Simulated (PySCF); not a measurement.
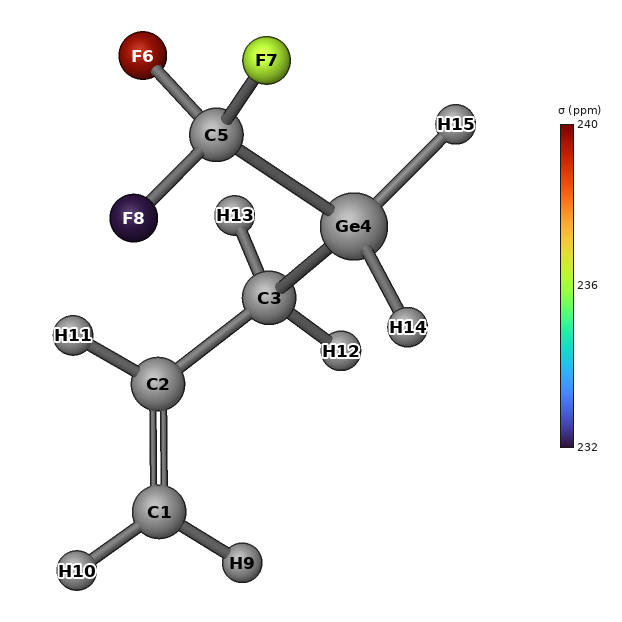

Atoms are coloured by their isotropic NMR shieldings (F only, the others grey). Computed geometry: GFN2-xTB optimisation. No frequency run is at hand to confirm it as a minimum. Level of theory: GIAO PBE0/pcSseg-1 NMR shielding, non-relativistic, gas phase (PySCF 2.14.0).

Give the isotropic NMR shieldings of the F atoms atom by atom.

| atom | σ (ppm) |
| --- | --- |
| F6 | 239.6 |
| F7 | 236.2 |
| F8 | 232.1 |

The geometry is semi-empirical. Around Ge such bond lengths and angles can be off by a tenth of an ångström or more and by several degrees, and values that hang on the shape move with them.

Run time: the PBE0/pcSseg-1 NMR shielding run behind this (15 atoms in its input) took 30 s of wall time on one thread (processor not recorded).
